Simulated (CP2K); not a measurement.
# GFN2-xTB run of HO2 (hydroperoxy)

What is the vertical electron affinity of HO2 (hydroperoxy) at GFN2-xTB? 

The results are computed with CP2K 2026.2.

3 further runs of the same task are left out: 3 that didn't finish.

## (1) The molecule

HO2 has 3 atoms, charge 0, and is taken as a doublet. SMILES: `[O]O`. The shape is that of a PBE0-D4/def2-TZVP optimisation.

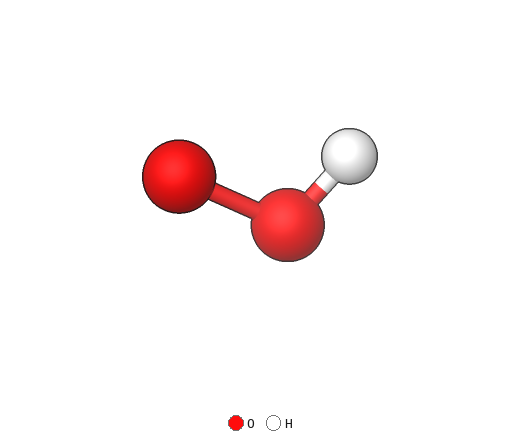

Viewed from a chosen angle; oxygen red, hydrogen white.

## (2) The energy at GFN2-xTB

The input, molecule.inp:

```
&FORCE_EVAL
  METHOD Quickstep
  &DFT
    MULTIPLICITY 2
    UKS T
    ! Quickstep
    &QS
      METHOD XTB
      EPS_DEFAULT 1.0E-10
      &XTB
        GFN_TYPE TBLITE
        &TBLITE
          METHOD GFN2
        &END TBLITE
        CHECK_ATOMIC_CHARGES F
      &END XTB
    &END QS
    &POISSON
      PERIODIC NONE
      POISSON_SOLVER ANALYTIC
    &END POISSON
    ! SCF settings
    &SCF
      SCF_GUESS ATOMIC
      EPS_SCF 1.0E-06
      MAX_SCF 150
      ADDED_MOS 8
      &DIAGONALIZATION
        ALGORITHM STANDARD
      &END DIAGONALIZATION
      &MIXING
        METHOD DIRECT_P_MIXING
        ALPHA 0.4
      &END MIXING
      &SMEAR ON
        METHOD FERMI_DIRAC
        ELECTRONIC_TEMPERATURE [K] 300
        FIXED_MAGNETIC_MOMENT 1.0
      &END SMEAR
    &END SCF
    &PRINT
      &MOMENTS
        PERIODIC F
        REFERENCE COM
        MAX_MOMENT 1
      &END MOMENTS
      &MO ON
        ENERGIES T
        OCCUPATION_NUMBERS T
        NDIGITS 6
        &EACH
          QS_SCF 0
        &END EACH
        ADD_LAST NUMERIC
      &END MO
      &HIRSHFELD OFF
      &END HIRSHFELD
    &END PRINT
  &END DFT
  ! structure
  &SUBSYS
    &CELL
      ABC 9 9.5 8.4
      PERIODIC NONE
    &END CELL
    &COORD
      O     -0.355150     0.941950    -0.088650
      O     -0.244540    -0.359400    -0.172440
      H      0.599690    -0.582550     0.261090
    &END COORD
    &TOPOLOGY
      &CENTER_COORDINATES
      &END CENTER_COORDINATES
    &END TOPOLOGY
  &END SUBSYS
&END FORCE_EVAL

&GLOBAL
  PROJECT molecule
  RUN_TYPE ENERGY
  PRINT_LEVEL MEDIUM
&END GLOBAL
```

Run with:

```sh
OMP_NUM_THREADS=1 cp2k.psmp -i molecule.inp > molecule.out 2>&1
```

Log:

```text
CP2K| version string:                                       CP2K version 2026.2
[...]
 GLOBAL| Method name                                                        CP2K
[...]
 GLOBAL| Run type                                                         ENERGY
[...]
 *** WARNING in qs_environment.F:2191 :: More ADDED_MOs requested for beta ***
 *** spin than available.                                                  ***
[...]
                             - Atoms:                                          3
[...]
                             - Spherical basis functions:                      9
[...]
 Number of electrons:                                                          7
[...]
  *** SCF run converged in    12 steps ***
[...]
  Fermi energy:                                                -0.26134355654179
[...]
 TB_DIPOLE| Moment [Debye]          1.49087450      -1.67249786       0.62430757
 TB_DIPOLE| Derivative [a.u.]       0.00000000       0.00000000       0.00000000
[...]
 ENERGY| Total FORCE_EVAL ( QS ) energy [hartree]             -8.467406904213560
[...]
```

Wall time 0.33 s (1 thread of Arm Neoverse V1, shared host).

## (3) The singlet anion at the same level

The input, qs.inp:

```
&GLOBAL
  PROJECT_NAME qs
  RUN_TYPE ENERGY
  PRINT_LEVEL MEDIUM
&END

&FORCE_EVAL
  METHOD QUICKSTEP
  &DFT
    CHARGE -1
    MULTIPLICITY 1
    &QS
      METHOD XTB
      EPS_DEFAULT 1.0E-10
      &XTB
        GFN_TYPE TBLITE
        &TBLITE
          METHOD GFN2
        &END
        CHECK_ATOMIC_CHARGES F
      &END
    &END
    &POISSON
      PERIODIC NONE
      POISSON_SOLVER ANALYTIC
    &END
    &SCF
      SCF_GUESS ATOMIC
      EPS_SCF 1.0E-06
      MAX_SCF 150
      ADDED_MOS 8
      &DIAGONALIZATION
        ALGORITHM STANDARD
      &END
      &MIXING
        METHOD DIRECT_P_MIXING
        ALPHA 0.4
      &END
      &SMEAR ON
        METHOD FERMI_DIRAC
        ELECTRONIC_TEMPERATURE [K] 300
      &END
    &END
    &PRINT
      &MOMENTS
        PERIODIC F
        REFERENCE COM
        MAX_MOMENT 1
      &END
      &MO ON
        ENERGIES T
        OCCUPATION_NUMBERS T
        NDIGITS 6
        &EACH
          QS_SCF 0
        &END
        ADD_LAST NUMERIC
      &END
      &HIRSHFELD OFF
      &END
    &END
  &END
  &SUBSYS
    &CELL
      ABC [angstrom] 9 9.5 8.4
      PERIODIC NONE
    &END
    &COORD
      O     -0.355150     0.941950    -0.088650
      O     -0.244540    -0.359400    -0.172440
      H      0.599690    -0.582550     0.261090
    &END
    &TOPOLOGY
      &CENTER_COORDINATES
      &END
    &END
  &END
&END
```

Run with:

```sh
OMP_NUM_THREADS=1 cp2k.psmp -i qs.inp > qs.out 2>&1
```

Log:

```text
CP2K| version string:                                       CP2K version 2026.2
[...]
 GLOBAL| Method name                                                        CP2K
[...]
 GLOBAL| Run type                                                         ENERGY
[...]
                             - Atoms:                                          3
[...]
                             - Spherical basis functions:                      9
[...]
 Number of electrons:                                                         14
[...]
  *** SCF run converged in    10 steps ***
[...]
  Fermi energy:                                                 0.29450106982938
[...]
 TB_DIPOLE| Moment [Debye]          1.00513179      -1.89039896       0.33659685
 TB_DIPOLE| Derivative [a.u.]       0.00000000       0.00000000       0.00000000
[...]
 ENERGY| Total FORCE_EVAL ( QS ) energy [hartree]             -8.693694691104916
[...]
```

It took 0.29 s on 1 thread of Arm Neoverse V1, shared host.

## (4) Results

At GFN2-xTB:

| quantity | value |
| --- | --- |
| doublet HO2: total energy | -8.46741 Eh |
| doublet HO2: dipole moment (from atomic charges alone) | 2.33 D |
| doublet HO2: HOMO energy (highest over α and β) | -12.17 eV |
| doublet HO2: LUMO energy (lowest over α and β) | -11.30 eV |
| doublet HO2: dispersion energy | -0.83 kJ/mol |
| singlet anion: total energy | -8.69369 Eh |
| singlet anion: HOMO energy | -0.90 eV |
| singlet anion: LUMO energy | 8.93 eV |
| singlet anion: HOMO–LUMO gap | 9.83 eV |
| singlet anion: dispersion energy | -1.29 kJ/mol |
| vertical electron affinity (to the singlet anion) | 6.158 eV |

In words: At fixed nuclei the extra electron is bound by 6.16 eV (142 kcal/mol). A minimal valence basis can't be trusted even for the sign of an electron affinity. No empirical shift is applied, and without it xTB methods put this difference several eV too high. The dipole (doublet HO2) comes from point charges on the atoms alone, without atomic dipoles, so it is partial.
